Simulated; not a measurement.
# Geometry relaxation of NiSe$_{2}$F (part 1 of 3)

- system: NiSe$_{2}$F (slab, 4 atoms in the cell)
- method: DFT PBE+D3(BJ), scalar-relativistic, plane waves, PAW, spin-polarised

The input holds or restrains some coordinates. Forces given for the steps count only the free coordinates.

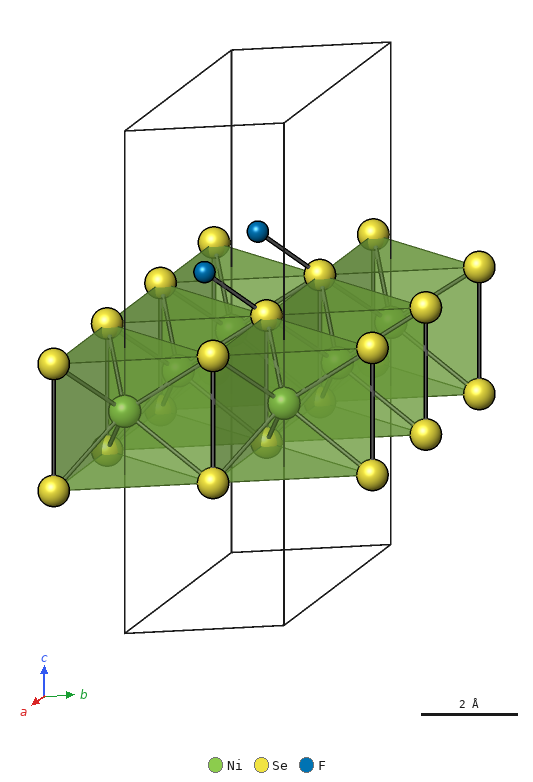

Figure 1. The input geometry (polyhedral view of the 2 × 1 repeat of the cell, with the vacuum cut short, seen slightly off an axis; polyhedra are completed across the faces of the cell). An atom can appear more than once, as a periodic image.

## Input file
```yaml
crystal:
  lattice:
    - [3.3934547845, 0.0, 0.0]
    - [-1.6967273922, 2.93881805, 0.0]
    - [0.0, 0.0, 18.2542553024]
  atoms:
    - { symbol: Ni, position: [0.0, 0.0, 0.2945684479] }
    - { symbol: Se, position: [0.3333333333, 0.6666666667, 0.3700099068] }
    - { symbol: Se, position: [0.3333333333, 0.6666666667, 0.219126989] }
    - { symbol: F, position: [0.5, 1.3333333333, 0.4328155457], spin: 1.0 }
basis:
  ecutwfc: 420
kpoints:
  mp_grid: { grid: [9, 9, 1] }
hamiltonian:
  xc: pbe
  dispersion: d3bj
scf:
  occupations: { method: gaussian, width: 0.1 }
output:
  forces: true
  eigenvalues: true
  populations: true
magnetization:
  spin_polarized: true
relax:
  adjacent_minimum: "off"
  f_tol: 0.025
  max_steps: 16
  constraints: [{ sites: [0, 1, 2] }, { sites: [3], fix: xy }]
efield:
  axis: 3
  dipole_correction: true
  ramp_width: 0.04
```

Launch command:
```bash
dft run input.yaml --threads 1 --pin off --max-ram 3072MiB --backend cpu --events-out ev --progress --plain --runs-dir out
```

## The program's output
```
Engine: dft, x86_64-unknown-linux-gnu
Pseudopotentials: kind: paw
Pseudopotential: Ni, paw, valence charge 18, recommended cutoff 420 eV (normal), Ni.paw
Pseudopotential: Se, paw, valence charge 16, recommended cutoff 420 eV (normal), Se.paw
Pseudopotential: F, paw, valence charge 7, recommended cutoff 420 eV (normal), F.paw
Functional definition: PBE
  parameter kappa = 0.804
  parameter beta = 0.06672455060314922
  exchange = pbe_x(kappa = kappa, mu = beta*pi^2/3)
  correlation = pbe_c(beta = beta)
Crystal: 4 atoms, lattice volume = 182.045 Å³
Basis set: ecut = 420 eV, 3553 PW (Γ), exchange–correlation on 48×48×250 points (8 copies of the dense FFT grid, shifted against one another)
Bands: 35, of which v1, the nominal top of the filled ones, is band 29 counted from 1 (28 counted from 0)
Symmetry: 1 space group operations
k-points: 41 of 81 (time reversal used)
Non-local potential: Ni, projectors of the file, l = 0: 3, l = 1: 2, l = 2: 3, l = 3: 1
Non-local potential: Se, projectors of the file, l = 0: 2, l = 1: 2, l = 2: 3, l = 3: 1
Non-local potential: F, projectors of the file, l = 0: 2, l = 1: 2, l = 2: 1
PAW form: soft (Blöchl's): semilocal exchange-correlation on the pseudo side does not see the compensation charge
PAW one-centre angular grid: Ni, 590 points (default); XC on 64 Gauss nodes
PAW one-centre angular grid: Se, 590 points (default); XC on 64 Gauss nodes
PAW one-centre angular grid: F, 110 points (default); XC on 64 Gauss nodes
Initial density: superposition of atomic densities (neutral atoms: chi_scale 0, normalization atom)
Starting moments: Σ|m| = 1 μB on 1 of 4 sites
Initial wavefunctions: pseudopotential atomic-orbital guess
Functional: x = pbe(κ = 0.804, μ = 0.2195149727645171), c = pbe(β = 0.06672455060314922)
SCF iter   1: F=—  HF=-17582.716870 eV  |F-HF|=—  |Δ(HF+E_count)|=         —  Δρ=3.50e-2 (↑1.73e-2 ↓3.50e-2)  dr2=1.77e0  dr2_m=8.02e-1  M=0.129 μB ∫|m|=0.268 μB  β_m=0.34  ethr=3.10e-3  p=-0.000 e·Å  D=-2.63e-6 V/Å  ΔV_dip=0.00 eV  dr2_dipole=2.09e-3  V_vac-E_F(+/−)=5.82/5.82 eV  ⟨swp⟩=10.1  Hψ=14038  notcnv=0
Mixer restart at iter 1: flushing history
efield: sawtooth ramp at fractional position 0.8060 (placed from the atoms, in the widest stretch of the axis that holds none; the zero of the levels goes with the place), width 0.0400; the density the first Hamiltonian is built on has a dipole p = -0.000 e·Å; the dipole correction subtracts the counter field D = -2.63e-6 V/Å, which shifts the + side's vacuum level by +0.00 eV against the − side's; the planar-averaged density in the ramp window peaks in size at 3.8e-6 e/Å³
preconditioner: auto → LDOS  [metal: Δε(μ)=0.017 eV  Ē_g=9.481 eV  σ=0.100 eV  W_gap=0.10  n_scr=42 (ndim 8)  ℏωp=14.3 eV  f_vac=0.640  D(μ)=2.52/eV (n_scr^D=8)]
spin=Collinear: LDOS preconditioning applied to the charge; magnetization (m = ρ↑ − ρ↓) channel mixes plain (no charge-response kernel on spin).
SCF iter   2: F=—  HF=-17584.094671 eV  |F-HF|=—  |Δ(HF+E_count)|=    1.38e0  Δρ=2.20e-2 (↑1.43e-2 ↓2.20e-2)  dr2=5.18e-1  dr2_m=4.25e-1  M=0.094 μB ∫|m|=0.213 μB  β_m=0.54  ethr=3.10e-3  p=-0.017 e·Å  D=-1.68e-2 V/Å  ΔV_dip=0.31 eV  dr2_dipole=3.14e-3  V_vac-E_F(+/−)=5.86/5.56 eV  ⟨swp⟩=2.1  Hψ=4701  notcnv=0  defer=176
density mixer auto → msr1: a metal under ldos (density of states about μ 1.29 of a free-electron gas's, 42 screened modes)
SCF iter   3: F=—  HF=-17585.654847 eV  |F-HF|=—  |Δ(HF+E_count)|=    1.56e0  Δρ=5.79e-3 (↑5.79e-3 ↓3.81e-3)  dr2=4.34e-2  dr2_m=3.32e-2  M=0.028 μB ∫|m|=0.091 μB  β_m=0.69  ethr=9.09e-4  p=-0.081 e·Å  D=-8.06e-2 V/Å  ΔV_dip=1.47 eV  dr2_dipole=7.31e-3  V_vac-E_F(+/−)=6.62/5.15 eV  ⟨swp⟩=3.4  Hψ=4834  notcnv=0  defer=176
SCF iter   4: F=—  HF=-17585.768403 eV  |F-HF|=—  |Δ(HF+E_count)|=         —  Δρ=1.71e-3 (↑1.71e-3 ↓1.71e-3)  dr2=6.59e-3  dr2_m=4.29e-3  M=0.004 μB ∫|m|=0.028 μB  β_m=0.69  ethr=7.62e-5  p=-0.087 e·Å  D=-8.69e-2 V/Å  ΔV_dip=1.59 eV  dr2_dipole=1.24e-3  V_vac-E_F(+/−)=6.70/5.11 eV  ⟨swp⟩=2.6  Hψ=4889  notcnv=0  defer=155
SCF iter   5: F=—  HF=-17585.773198 eV  |F-HF|=—  |Δ(HF+E_count)|=   4.80e-3  Δρ=6.81e-4 (↑6.81e-4 ↓5.12e-4)  dr2=1.83e-3  dr2_m=4.32e-4  M=0.002 μB ∫|m|=0.013 μB  β_m=0.85  ethr=1.16e-5  p=-0.087 e·Å  D=-8.69e-2 V/Å  ΔV_dip=1.59 eV  dr2_dipole=4.41e-4  V_vac-E_F(+/−)=6.69/5.11 eV  ⟨swp⟩=2.0  Hψ=4026  notcnv=0  defer=155
SCF iter   6: F=—  HF=-17585.773842 eV  |F-HF|=—  |Δ(HF+E_count)|=   6.44e-4  Δρ=2.87e-4 (↑1.25e-4 ↓2.87e-4)  dr2=2.19e-4  dr2_m=1.63e-5  M=0.000 μB ∫|m|=0.003 μB  β_m=0.72  ethr=3.22e-6  p=-0.085 e·Å  D=-8.44e-2 V/Å  ΔV_dip=1.54 eV  dr2_dipole=4.93e-6  V_vac-E_F(+/−)=6.65/5.11 eV  ⟨swp⟩=2.0  Hψ=4076  notcnv=0  defer=155
SCF iter   7: F=—  HF=-17585.773825 eV  |F-HF|=—  |Δ(HF+E_count)|=   1.79e-5  Δρ=8.27e-5 (↑8.27e-5 ↓3.21e-5)  dr2=8.55e-6  dr2_m=3.44e-6  M=0.000 μB ∫|m|=0.002 μB  β_m=0.78  ethr=3.84e-7  p=-0.085 e·Å  D=-8.45e-2 V/Å  ΔV_dip=1.54 eV  dr2_dipole=9.82e-9  V_vac-E_F(+/−)=6.65/5.11 eV  ⟨swp⟩=2.0  Hψ=4643  notcnv=0  defer=155
SCF iter   8: F=—  HF=-17585.773825 eV  |F-HF|=—  |Δ(HF+E_count)|=   2.39e-7  Δρ=6.94e-5 (↑2.92e-5 ↓6.94e-5)  dr2=1.14e-5  dr2_m=8.42e-7  M=-0.000 μB ∫|m|=0.001 μB  β_m=0.75  ethr=1.50e-8  p=-0.085 e·Å  D=-8.45e-2 V/Å  ΔV_dip=1.54 eV  dr2_dipole=2.52e-7  V_vac-E_F(+/−)=6.65/5.11 eV  ⟨swp⟩=2.9  Hψ=5342  notcnv=0  defer=155
SCF iter   9: F=—  HF=-17585.773825 eV  |F-HF|=—  |Δ(HF+E_count)|=   3.31e-7  Δρ=3.93e-5 (↑1.72e-5 ↓3.93e-5)  dr2=3.54e-6  dr2_m=2.77e-7  M=-0.000 μB ∫|m|=0.000 μB  β_m=0.80  ethr=1.50e-8  p=-0.085 e·Å  D=-8.45e-2 V/Å  ΔV_dip=1.54 eV  dr2_dipole=7.06e-8  V_vac-E_F(+/−)=6.65/5.11 eV  ⟨swp⟩=2.0  Hψ=3501  notcnv=0  defer=155
SCF iter  10: F=—  HF=-17585.773825 eV  |F-HF|=—  |Δ(HF+E_count)|=   3.95e-7  Δρ=1.30e-5 (↑5.72e-6 ↓1.30e-5)  dr2=3.70e-7  dr2_m=4.31e-8  M=-0.000 μB ∫|m|=0.000 μB  β_m=0.81  ethr=6.21e-9  p=-0.085 e·Å  D=-8.45e-2 V/Å  ΔV_dip=1.54 eV  dr2_dipole=1.36e-8  V_vac-E_F(+/−)=6.65/5.11 eV  ⟨swp⟩=2.0  Hψ=3277  notcnv=0  defer=155
SCF iter  11: F=-17585.773825 eV  HF=-17585.773825 eV  |F-HF|=1.55e-8  |Δ(HF+E_count)|=   1.53e-8  Δρ=2.56e-6 (↑2.56e-6 ↓1.46e-6)  dr2=2.80e-8  dr2_m=1.60e-9  M=-0.000 μB ∫|m|=0.000 μB  ethr=6.49e-10  p=-0.085 e·Å  D=-8.45e-2 V/Å  ΔV_dip=1.54 eV  dr2_dipole=2.16e-9  V_vac-E_F(+/−)=6.65/5.11 eV  ⟨swp⟩=10.7  Hψ=13060  notcnv=0
WARN: the starting moments were not kept: the SCF closed with an absolute magnetisation of 6.6e-5 μB, where they sum to 1 μB in size (1 site). That is at most 0.1 of that sum. Measured as dr2_m measures the in/out step, that magnetisation stands 3.7e-9 eV from none, at or under the dr2_threshold of 1.6e-5 eV: it is no larger than a step whose dr2_m would equal this threshold. The system may hold no moment; this SCF shows only that its start led to no more than that. To try another start: raise the starting moments (crystal.atoms[].spin, magnetization.per_species, magnetization.initial_magnetization, or on a non-collinear deck that types none of these the spinor_matrix: blocks that start its atoms; where the total moment is fixed, keep their sum and leave initial_magnetization as it is; typed ones take the place of any that the run laid by itself, positive ones on a crystal's lanthanoids without a Hubbard term where scf.initial_density.shell_occupations: [] is typed) or, if the notice of its spin-set hold's release reads "site moments contracting" or "site moments show no strong build", lengthen the hold (scf.mixing.spin_hold: { on: { confirm: 4 } }). Each may lead to a state that holds a moment. A second SCF, from the converged charge density, with the starting moments and any scf.initial_density.shell_occupations laid on it anew, would have followed, and was not run: the deck does not ask for one (magnetization.retry_lost_moments is false, the default). To let it run, set magnetization.retry_lost_moments: true and run the deck again, where that key's refused combinations let it; where memory then withholds it, that run's warning says so.
SCF 1 converged in 11 iterations: F = -17585.773825 eV  dr2 = 2.80e-8
  greatest PAW one-centre occupation: 1.001 electrons in one spin orbital (limit 2), on the Ni atom at site 0 (counted from 0), in its partial waves of l = 1
relax step   1: F+E_penalty+E_count = -17585.77382548 eV  Δ(F+E_penalty+E_count) = +0.000e0 eV  max|allowed force component| = 2.196e0 eV/Å  Δτ_max = 0.0000 Å  (11 SCF iters, dr2 threshold 1.56e-5 eV, accepted)
Initial density: handed on by an earlier stage of this run
Starting moments: Σ|m| = 1 μB on 1 of 4 sites; this step starts from the density that it was given
Initial wavefunctions: those handed on with the density
iter 1 solved again at ethr=4.11e-4 eV; its pass at ethr=3.10e-3 eV (dr2=2.34e-1 eV) is discarded
SCF iter   1: F=—  HF=-17585.957118 eV  |F-HF|=—  |Δ(HF+E_count)|=         —  Δρ=1.12e-2 (↑8.54e-3 ↓1.12e-2)  dr2=2.40e-1  dr2_m=1.35e-1  M=-0.001 μB ∫|m|=0.041 μB  β_m=0.30  ethr=4.11e-4  p=-0.085 e·Å  D=-8.45e-2 V/Å  ΔV_dip=1.54 eV  dr2_dipole=7.63e-2  V_vac-E_F(+/−)=6.75/5.20 eV  ⟨swp⟩=1.0  Hψ=9909  notcnv=0  defer=158
efield: sawtooth ramp at fractional position 0.8060 (handed on by an earlier solve), width 0.0400; the density the first Hamiltonian is built on has a dipole p = -0.085 e·Å; the dipole correction subtracts the counter field D = -8.45e-2 V/Å, which shifts the + side's vacuum level by +1.54 eV against the − side's; the planar-averaged density in the ramp window peaks in size at 2.6e-6 e/Å³
preconditioner: auto → LDOS  [metal: Δε(μ)=0.015 eV  Ē_g=10.756 eV  σ=0.100 eV  W_gap=0.08  n_scr=42 (ndim 8)  ℏωp=14.8 eV  f_vac=0.641  D(μ)=2.79/eV (n_scr^D=8)]
spin=Collinear: LDOS preconditioning applied to the charge; magnetization (m = ρ↑ − ρ↓) channel mixes plain (no charge-response kernel on spin).
SCF iter   2: F=—  HF=-17585.975657 eV  |F-HF|=—  |Δ(HF+E_count)|=   1.85e-2  Δρ=7.83e-3 (↑6.43e-3 ↓7.83e-3)  dr2=1.11e-1  dr2_m=7.20e-2  M=-0.000 μB ∫|m|=0.031 μB  β_m=0.64  ethr=4.11e-4  p=-0.101 e·Å  D=-1.01e-1 V/Å  ΔV_dip=1.84 eV  dr2_dipole=3.71e-2  V_vac-E_F(+/−)=7.02/5.18 eV  ⟨swp⟩=1.7  Hψ=3019  notcnv=0  defer=158
density mixer auto → msr1: a metal under ldos (density of states about μ 1.14 of a free-electron gas's, 42 screened modes)
SCF iter   3: F=—  HF=-17586.004150 eV  |F-HF|=—  |Δ(HF+E_count)|=   2.85e-2  Δρ=7.58e-4 (↑7.58e-4 ↓6.08e-4)  dr2=1.48e-3  dr2_m=5.74e-4  M=0.001 μB ∫|m|=0.003 μB  β_m=0.65  ethr=1.94e-4  p=-0.131 e·Å  D=-1.30e-1 V/Å  ΔV_dip=2.37 eV  dr2_dipole=4.20e-4  V_vac-E_F(+/−)=7.46/5.09 eV  ⟨swp⟩=2.0  Hψ=4414  notcnv=0  defer=158
SCF iter   4: F=—  HF=-17586.004590 eV  |F-HF|=—  |Δ(HF+E_count)|=   4.40e-4  Δρ=2.09e-4 (↑1.56e-4 ↓2.09e-4)  dr2=1.29e-4  dr2_m=6.86e-6  M=0.000 μB ∫|m|=0.001 μB  β_m=0.66  ethr=2.60e-6  p=-0.135 e·Å  D=-1.34e-1 V/Å  ΔV_dip=2.45 eV  dr2_dipole=2.14e-6  V_vac-E_F(+/−)=7.53/5.08 eV  ⟨swp⟩=2.0  Hψ=4727  notcnv=0  defer=154
SCF iter   5: F=—  HF=-17586.004686 eV  |F-HF|=—  |Δ(HF+E_count)|=   9.52e-5  Δρ=5.60e-5 (↑5.15e-5 ↓5.60e-5)  dr2=8.46e-6  dr2_m=9.41e-7  M=0.000 μB ∫|m|=0.001 μB  β_m=0.74  ethr=2.26e-7  p=-0.136 e·Å  D=-1.35e-1 V/Å  ΔV_dip=2.46 eV  dr2_dipole=1.13e-6  V_vac-E_F(+/−)=7.54/5.08 eV  ⟨swp⟩=2.0  Hψ=3720  notcnv=0  defer=154
iter 6 did not close the SCF: its close was put off for a magnetic moment that had not settled (scf_convergence_deferred on its scf_iter line)
SCF iter   6: F=-17586.004688 eV  HF=-17586.004716 eV  |F-HF|=2.84e-5  |Δ(HF+E_count)|=   3.09e-5  Δρ=7.31e-5 (↑7.12e-5 ↓7.31e-5)  dr2=3.17e-5  dr2_m=8.05e-8  M=0.000 μB ∫|m|=0.000 μB  β_m=0.67  ethr=1.48e-8  p=-0.136 e·Å  D=-1.35e-1 V/Å  ΔV_dip=2.47 eV  dr2_dipole=5.57e-7  V_vac-E_F(+/−)=7.54/5.08 eV  ⟨swp⟩=11.4  Hψ=13365  notcnv=0
SCF iter   7: F=-17586.004716 eV  HF=-17586.004716 eV  |F-HF|=1.91e-7  |Δ(HF+E_count)|=   2.07e-7  Δρ=8.10e-6 (↑8.10e-6 ↓7.77e-6)  dr2=6.43e-7  dr2_m=1.23e-8  M=0.000 μB ∫|m|=0.000 μB  ethr=1.48e-8  p=-0.136 e·Å  D=-1.35e-1 V/Å  ΔV_dip=2.47 eV  dr2_dipole=5.85e-9  V_vac-E_F(+/−)=7.54/5.07 eV  ⟨swp⟩=6.5  Hψ=10691  notcnv=0
the starting moments were not kept: the SCF closed with an absolute magnetisation of 1.5e-4 μB, where they sum to 1 μB in size (1 site). That is at most 0.1 of that sum. Measured as dr2_m measures the in/out step, that magnetisation stands 6.5e-9 eV from none, at or under the dr2_threshold of 1.0e-4 eV: it is no larger than a step whose dr2_m would equal this threshold.
SCF 2 converged in 7 iterations: F = -17586.004716 eV  dr2 = 6.43e-7
relax step   2: F+E_penalty+E_count = -17586.00471647 eV  Δ(F+E_penalty+E_count) = -2.309e-1 eV  max|allowed force component| = 9.168e-1 eV/Å  Δτ_max = 0.1503 Å  (7 SCF iters, dr2 threshold 1.00e-4 eV, accepted)
```

The PBE+D3(BJ) relaxation behind this (4 atoms in its input) needed 79 s (wall time) on one thread of AMD EPYC 9R45 (Zen 5), with a peak memory of 0.76 GiB. The host was shared, so the time is rough. The program was a development build.
